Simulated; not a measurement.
**Geometry relaxation of SiH**

- system: SiH, multiplicity 2
- method: r2SCAN/def2-SVP, UKS

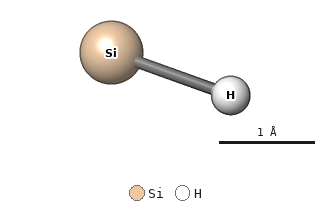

*The structure as given in the input (ball-and-stick view, seen at a tilt).*

### Input file
```yaml
crystal:
  periodic: [false, false, false]
  atoms:
    - {symbol: Si, position_ang: [0.917300, 0.209800, 1.122300]}
    - {symbol: H, position_ang: [0.142200, 1.520000, 1.284000]}
basis:
  gaussian:
    orbitals: def2-SVP
relax: {}
magnetization:
  spin_polarized: true
  initial_magnetization: 1
total_charge: 0
hamiltonian:
  xc: {name: r2SCAN}
```

Launched with:
```bash
dft run job.yaml --threads 1 --pin off --max-ram 3480MiB --events-out events.jsonl --progress --plain --runs-dir runs
```

### What the program printed
```
The last accepted step is kept in runs//last_step.txt (removed where the run ends without a failure and the disk answers)
Functional definition: r2SCAN
  name "r2SCAN"
  parameter k0 = 0.174
  parameter k1 = 0.065
  parameter a1 = 4.9479
  exchange = r2scan_x(k0 = k0, k1 = k1, a1 = a1)
  correlation = r2scan_c
254 factors; their error is unknown
mean field evaluation 1: about -7887.1740 eV, gradient 5.3e0 eV
mean field evaluation 2: about -7887.3463 eV, gradient 3.1e0 eV
mean field evaluation 4: about -7887.4478 eV, gradient 1.3e-1 eV
mean field evaluation 8: about -7887.4185 eV, gradient 6.1e-3 eV
mean field evaluation 16: about -7887.4185 eV, gradient 1.7e-5 eV
mean field evaluation 32: about -7887.4185 eV, gradient 1.7e-5 eV
mean field -7887.41851899 eV, -289.8572842887 hartree, gradient 1.7e-5 eV, S^2 0.757163; 4 other end points of the search recorded, 0 dependent functions left out
the calculation of the forces begins
reference -7887.41852651 eV, -289.8572845651 hartree; 8, 7 occupied and 15, 16 virtual orbitals, 254 factors
relax step   1: F+E_penalty+E_count = -7887.41851899 eV  Δ(F+E_penalty+E_count) = +0.000e0 eV  max|allowed force component| = 1.007e-1 eV/Å  Δτ_max = 0.0000 Å  (70 SCF iters, accepted)
these checks for a lower state are left out or cut short: starts, cluster_reference, orbital_swaps, neighbouring_geometries, increment
254 factors; their error is unknown
mean field -7887.41895133 eV, -289.8573001767 hartree, gradient 1.2e-5 eV, S^2 0.757166; 0 other end points of the search recorded, 0 dependent functions left out
the calculation of the forces begins
reference -7887.41895885 eV, -289.8573004531 hartree; 8, 7 occupied and 15, 16 virtual orbitals, 254 factors
relax step   2: F+E_penalty+E_count = -7887.41895133 eV  Δ(F+E_penalty+E_count) = -4.323e-4 eV  max|allowed force component| = 2.637e-2 eV/Å  Δτ_max = 0.0029 Å  (38 SCF iters, accepted)
these checks for a lower state are left out or cut short: starts, cluster_reference, orbital_swaps, neighbouring_geometries, increment
254 factors; their error is unknown
mean field -7887.41898378 eV, -289.8573013692 hartree, gradient 1.4e-5 eV, S^2 0.757167; 0 other end points of the search recorded, 0 dependent functions left out
the calculation of the forces begins
reference -7887.41899130 eV, -289.8573016455 hartree; 8, 7 occupied and 15, 16 virtual orbitals, 254 factors
relax step   3: F+E_penalty+E_count = -7887.41898378 eV  Δ(F+E_penalty+E_count) = -3.245e-5 eV  max|allowed force component| = 1.255e-4 eV/Å  Δτ_max = 0.0010 Å  (37 SCF iters, accepted)
254 factors; their error is unknown
mean field evaluation 64: about -7887.4190 eV, gradient 1.1e-5 eV
```

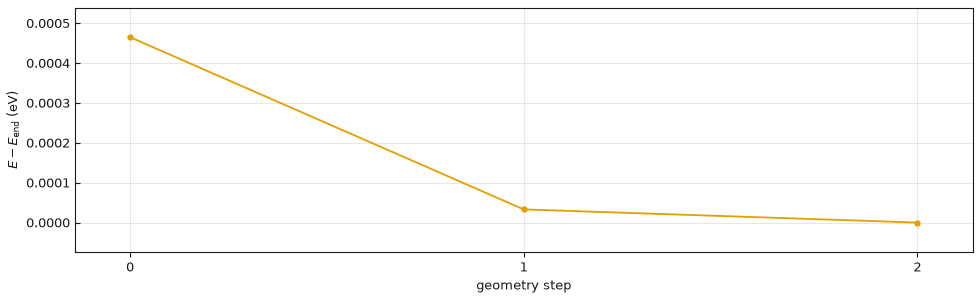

*Progress of the relaxation, step by step (the first geometry is step 0 here and step 1 in the log).*

The atoms keep their places after the best rigid fit (all moves are under 0.005 Å). Among the contacts that change: Si1–H2 1.531 → 1.539 Å. Over 2 geometry steps the energy falls by next to nothing (0.0 eV). Largest force component: 0.1 eV/Å at the start, 0.00013 eV/Å at the end. (Atoms are counted from 1 in the order of the input.)

```
mean field -7887.41898378 eV, -289.8573013692 hartree, gradient 1.4e-5 eV, S^2 0.757167; 5 other end points of the search recorded, 0 dependent functions left out
the calculation of the forces begins
reference -7887.41899130 eV, -289.8573016455 hartree; 8, 7 occupied and 15, 16 virtual orbitals, 254 factors
Total energy: -7887.41899130 eV, -289.8573016455 hartree
Atom 0 at     0.919310     0.206403     1.121881 Å, force     0.000074    -0.000125    -0.000015 eV/Å
Atom 1 at     0.140190     1.523397     1.284419 Å, force    -0.000074     0.000125     0.000015 eV/Å
Dipole moment:    -0.035711     0.060364     0.007450 e Å
```

### Trajectory as extended XYZ (Å, eV, eV/Å), 3 frames, from step=1 to step=3
```
2
Properties=species:S:1:pos:R:3:forces:R:3 step=1 energy=-7887.41852
Si    0.9173    0.2098    1.1223    0.0596  -0.1007  -0.0124
H     0.1422    1.5200    1.2840   -0.0596   0.1007   0.0124
2
Properties=species:S:1:pos:R:3:forces:R:3 step=2 energy=-7887.41895
Si    0.9188    0.2073    1.1220    0.0156  -0.0264  -0.0033
H     0.1407    1.5225    1.2843   -0.0156   0.0264   0.0033
2
Properties=species:S:1:pos:R:3:forces:R:3 step=3 energy=-7887.41898
Si    0.9193    0.2064    1.1219    0.0001  -0.0001   0.0000
H     0.1402    1.5234    1.2844   -0.0001   0.0001   0.0000
```

### Results in brief

```json
{"quantity": "outcome", "value": "converged"}
{"quantity": "total energy", "value": "−289.857302 hartree"}
{"quantity": "basis functions", "value": "23"}
{"quantity": "largest force", "value": "0.000 eV/Å"}
{"quantity": "⟨S²⟩", "value": "0.757"}
{"quantity": "SCF solution under orbital rotations", "value": "stable"}
{"quantity": "dipole moment", "value": "0.34 D"}
{"quantity": "hardware", "value": "1 thread of Arm Neoverse V2, 112 GiB of memory available, shared host"}
{"quantity": "wall time", "value": "4.5 s"}
{"quantity": "peak memory", "value": "0.096 GiB"}
```
